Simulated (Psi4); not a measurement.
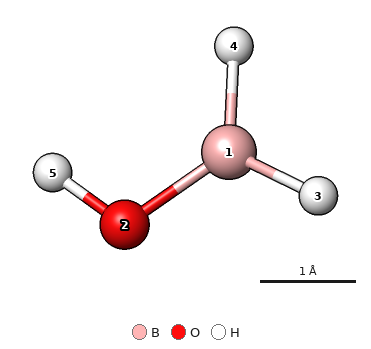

*The structure as given in the input (ball-and-stick view, seen at a tilt; atoms are numbered from 1 in the order of the input).*

Geometry relaxation, with input and output: BH3O (part 1 of 2)

- system: BH3O
- method: BP86/6-311G**, RKS (Psi4 1.11)

The atoms were displaced at random from an optimised geometry.

## Input file (bh3o_ase.py)
```python
import numpy as np
from ase.calculators.psi4 import Psi4
from ase.io import read
from ase.optimize import BFGS

a = read('bh3o.xyz')
calc = Psi4(atoms=a, method='bp86', basis='6-311G**', memory='1600MB', num_threads=1, charge=0, multiplicity=1, label='psi4-calc')
a.calc = calc

opt = BFGS(a)
done = opt.run(fmax=0.01, steps=60)
print('converged:', done)
for s, p in zip(a.symbols, a.positions):
    print(f'{s:2s} {p[0]:12.6f} {p[1]:12.6f} {p[2]:12.6f}')
```

## File bh3o.xyz
```
5
BH3O
B     -0.289418    -0.338330     0.053856
O      0.305365     0.824736     0.360405
H     -0.844138    -0.947655     0.997288
H     -0.246840    -0.795583    -1.088965
H      0.891312     1.117069    -0.411665
```

Hardware: 1 thread of Intel Xeon (Granite Rapids), 192 GiB of memory available, shared host.

Launched with:
```bash
python bh3o_ase.py
```

## Output
```
gradient() will perform analytic gradient computation.

   => Loading Basis Set <=

    Name: 6-311G**
    Role: ORBITAL
    Keyword: BASIS

         ---------------------------------------------------------
                                   SCF
                              RKS Reference
                        1 Threads,   1525 MiB Core
         ---------------------------------------------------------

  ==> Geometry <==

    Molecular point group: c1
    Full point group: C1

    Geometry (in Angstrom), charge = 0, multiplicity = 1:

       Center              X                  Y                   Z               Mass
    ------------   -----------------  -----------------  -----------------  -----------------
         B           -0.365242619422    -0.632935409108    -0.141004399012    11.009305360000
         O            0.286263753641     0.520111315260     0.166435560319    15.994914619570
         H           -0.954425820836    -1.166117212622     0.760898988677     1.007825032230
         H           -0.341863458527    -1.080789361487    -1.262059491631     1.007825032230
         H            0.742922620846     0.906438888714    -0.599985088444     1.007825032230

  Running in c1 symmetry.

  Rotational constants: A =      5.64607  B =      1.00869  C =      0.85580 [cm^-1]
  Rotational constants: A = 169264.98518  B =  30239.86119  C =  25656.26987 [MHz]
  Nuclear repulsion =   30.160983218646827

  Charge       = 0
  Multiplicity = 1
  Electrons    = 16
  Nalpha       = 8
  Nbeta        = 8

  ==> Algorithm <==

  SCF Algorithm Type is DF.
  DIIS enabled.
  MOM disabled.
  Fractional occupation disabled.
  Guess Type is SAD.
  Energy threshold   = 1.00e-08
  Density threshold  = 1.00e-08
  Integral threshold = 1.00e-12

  ==> Primary Basis <==

  Basis Set: 6-311G**
    Blend: 6-311G**
    Number of shells: 28
    Number of basis functions: 54
    Number of Cartesian functions: 56
    Spherical Harmonics?: true
    Max angular momentum: 2

  ==> DFT Potential <==

   => LibXC <=

    Version 7.1.2

   => Composite Functional: BP86 <=

    BP86 GGA Exchange-Correlation Functional

    Deriv               =              1
    GGA                 =           TRUE
    Meta                =          FALSE

    Exchange Hybrid     =          FALSE
    MP2 Hybrid          =          FALSE

   => Exchange Functionals <=

    1.0000     XC_GGA_X_B88

   => Correlation Functionals <=

    1.0000     XC_GGA_C_P86

   => LibXC Density Thresholds  <==

    XC_GGA_C_P86:  1.00E-15
    XC_GGA_X_B88:  1.00E-15

   => Molecular Quadrature <=

    Radial Scheme          =       TREUTLER
    Pruning Scheme         =           NONE
    Nuclear Scheme         =       TREUTLER

    Blocking Scheme        =         OCTREE
    BS radius alpha        =              1
    Pruning alpha          =              1
    Radial Points          =             75
    Spherical Points       =            302
    Total Points           =         109196
    Total Blocks           =            878
    Max Points             =            256
    Max Functions          =             54
    Weights Tolerance      =       1.00E-15

   => Loading Basis Set <=

    Name: (6-311G** AUX)
    Role: JKFIT
    Keyword: DF_BASIS_SCF

  ==> Integral Setup <==

  DFHelper Memory: AOs need 0.006 GiB; user supplied 0.961 GiB.
  SCF_SUBTYPE=INCORE selected. In-core MEM_DF algorithm will be used.
  Using in-core AOs.

  ==> MemDFJK: Density-Fitted J/K Matrices <==

    J tasked:                   Yes
    K tasked:                    No
    wK tasked:                   No
    Memory [MiB]:               983
    Algorithm:                 Core
    Schwarz Cutoff:           1E-12
    Mask sparsity (%):       0.0000
    Fitting Condition:        1E-10

   => Auxiliary Basis Set <=

  Basis Set: (6-311G** AUX)
    Blend: CC-PVTZ-JKFIT
    Number of shells: 80
    Number of basis functions: 248
    Number of Cartesian functions: 297
    Spherical Harmonics?: true
    Max angular momentum: 4

  Cached 100.0% of DFT collocation blocks in 0.157 [GiB].

  Minimum eigenvalue in the overlap matrix is 8.4756707334E-03.
  Reciprocal condition number of the overlap matrix is 1.6948367306E-03.
    Using symmetric orthogonalization.

  ==> Pre-Iterations <==

  SCF Guess: Superposition of Atomic Densities via on-the-fly atomic UHF (no occupation information).

   -------------------------
    Irrep   Nso     Nmo
   -------------------------
     A         54      54
   -------------------------
    Total      54      54
   -------------------------

  ==> Iterations <==

                           Total Energy        Delta E     RMS |[F,P]|

   @DF-RKS iter SAD:  -101.41442692361539   -1.01414e+02   0.00000e+00
   @DF-RKS iter   1:  -101.73651189879483   -3.22085e-01   1.29016e-02 DIIS/ADIIS
   @DF-RKS iter   2:  -101.18449666416166    5.52015e-01   2.49159e-02 DIIS/ADIIS
   @DF-RKS iter   3:  -101.91207127991920   -7.27575e-01   3.31180e-03 DIIS/ADIIS
   @DF-RKS iter   4:  -101.92988283125933   -1.78116e-02   1.02593e-03 DIIS/ADIIS
   @DF-RKS iter   5:  -101.93149282316655   -1.60999e-03   1.45964e-04 DIIS/ADIIS
   @DF-RKS iter   6:  -101.93152587034940   -3.30472e-05   2.22017e-05 DIIS
   @DF-RKS iter   7:  -101.93152641457982   -5.44230e-07   2.14465e-06 DIIS
   @DF-RKS iter   8:  -101.93152641853703   -3.95721e-09   4.43397e-07 DIIS
   @DF-RKS iter   9:  -101.93152642087418   -2.33715e-09   5.55921e-08 DIIS
   @DF-RKS iter  10:  -101.93152642087858   -4.40536e-12   9.14620e-09 DIIS
  Energy and wave function converged.

  ==> Post-Iterations <==

   Electrons on quadrature grid:
      Ntotal   =   15.9999971783 ; deviation = -2.822e-06

    Orbital Energies [Eh]
    ---------------------

    Doubly Occupied:

       1A    -18.796066     2A     -6.534638     3A     -0.955906
       4A     -0.523198     5A     -0.411643     6A     -0.355895
       7A     -0.332129     8A     -0.273885

    Virtual:

       9A     -0.050634    10A      0.011434    11A      0.088073
      12A      0.123214    13A      0.155644    14A      0.230606
      15A      0.261738    16A      0.268707    17A      0.333096
      18A      0.437663    19A      0.484837    20A      0.490865
      21A      0.699241    22A      0.728799    23A      0.735651
      24A      0.852689    25A      0.869312    26A      0.983744
      27A      1.045640    28A      1.153156    29A      1.185666
      30A      1.302145    31A      1.384187    32A      1.507428
      33A      1.629220    34A      1.687996    35A      1.749505
      36A      1.832811    37A      1.854346    38A      1.924690
      39A      1.998119    40A      2.309991    41A      2.386546
      42A      2.442356    43A      2.587209    44A      2.660621
      45A      2.934929    46A      3.013286    47A      3.182525
      48A      3.345450    49A      3.649775    50A      4.640295
      51A      5.004994    52A      5.355565    53A     14.345618
      54A     49.387843

    Final Occupation by Irrep:
              A
    DOCC [     8 ]
    NA   [     8 ]
    NB   [     8 ]

  @DF-RKS Final Energy:  -101.93152642087858

   => Energetics <=

    Nuclear Repulsion Energy =             30.1609832186468267
    One-Electron Energy =                -197.9399648055526768
    Two-Electron Energy =                  79.6167934963514199
    DFT Exchange-Correlation Energy =     -13.7693383303241568
    Empirical Dispersion Energy =           0.0000000000000000
    VV10 Nonlocal Energy =                  0.0000000000000000
    Total Energy =                       -101.9315264208785834

Computation Completed

Properties will be evaluated at   0.000000,   0.000000,   0.000000 [a0]

Properties computed using the SCF density matrix

 Multipole Moments:

 ------------------------------------------------------------------------------------
     Multipole            Electronic (a.u.)      Nuclear  (a.u.)        Total (a.u.)
 ------------------------------------------------------------------------------------

 L = 1.  Multiply by 2.5417464519 to convert [e a0] to [Debye]
 Dipole X            :          0.4889299           -0.1690733            0.3198566
 Dipole Y            :          0.9348678           -0.6505462            0.2843216
 Dipole Z            :          0.3920545           -0.8970211           -0.5049666
 Magnitude           :                                                    0.6619202

 ------------------------------------------------------------------------------------

	total time  =          1 seconds =       0.02 minutes

         ------------------------------------------------------------
                                   SCF GRAD
         ------------------------------------------------------------

  ==> Geometry <==

    Molecular point group: c1
    Full point group: C1

    Geometry (in Angstrom), charge = 0, multiplicity = 1:

       Center              X                  Y                   Z               Mass
    ------------   -----------------  -----------------  -----------------  -----------------
         B           -0.365242619422    -0.632935409108    -0.141004399012    11.009305360000
         O            0.286263753641     0.520111315260     0.166435560319    15.994914619570
         H           -0.954425820836    -1.166117212622     0.760898988677     1.007825032230
         H           -0.341863458527    -1.080789361487    -1.262059491631     1.007825032230
         H            0.742922620846     0.906438888714    -0.599985088444     1.007825032230

  Nuclear repulsion =   30.160983218646827

  ==> Basis Set <==

  Basis Set: 6-311G**
    Blend: 6-311G**
    Number of shells: 28
    Number of basis functions: 54
    Number of Cartesian functions: 56
    Spherical Harmonics?: true
    Max angular momentum: 2

  ==> DFJKGrad: Density-Fitted SCF Gradients <==

    Gradient:                    1
    J tasked:                  Yes
    K tasked:                   No
    wK tasked:                  No
    Integrals threads:           1
    Memory [MiB]:             1144
    Schwarz Cutoff:          1E-12
    Fitting Condition:       1E-10

   => Auxiliary Basis Set <=

  Basis Set: (6-311G** AUX)
    Blend: CC-PVTZ-JKFIT
    Number of shells: 80
    Number of basis functions: 248
    Number of Cartesian functions: 297
    Spherical Harmonics?: true
    Max angular momentum: 4

  ==> DFT Potential <==

   => LibXC <=

    Version 7.1.2

   => Composite Functional: BP86 <=

    BP86 GGA Exchange-Correlation Functional

    Deriv               =              1
    GGA                 =           TRUE
    Meta                =          FALSE

    Exchange Hybrid     =          FALSE
    MP2 Hybrid          =          FALSE

   => Exchange Functionals <=

    1.0000     XC_GGA_X_B88

   => Correlation Functionals <=

    1.0000     XC_GGA_C_P86

   => LibXC Density Thresholds  <==

    XC_GGA_C_P86:  1.00E-15
    XC_GGA_X_B88:  1.00E-15

   => Molecular Quadrature <=

    Radial Scheme          =       TREUTLER
    Pruning Scheme         =           NONE
    Nuclear Scheme         =       TREUTLER

    Blocking Scheme        =         OCTREE
    BS radius alpha        =              1
    Pruning alpha          =              1
    Radial Points          =             75
    Spherical Points       =            302
    Total Points           =         109196
    Total Blocks           =            878
    Max Points             =            256
    Max Functions          =             54
    Weights Tolerance      =       1.00E-15

  -Total Gradient:
     Atom            X                  Y                   Z
    ------   -----------------  -----------------  -----------------
       1       -0.000033858208    -0.000001361518     0.000041908477
       2        0.000044503864    -0.000031909911    -0.000013979395
       3       -0.000061168062    -0.000071075601    -0.000002733354
       4        0.000080093131     0.000122783330     0.000073159678
       5       -0.000044509401    -0.000036114854    -0.000086007315

	total time  =          1 seconds =       0.02 minutes
```

Timing: the Psi4 run behind this (5 atoms in its input) took 25 s (wall time) on one thread of Intel Xeon 6975P-C (Granite Rapids). The machine was shared, so the time is rough.
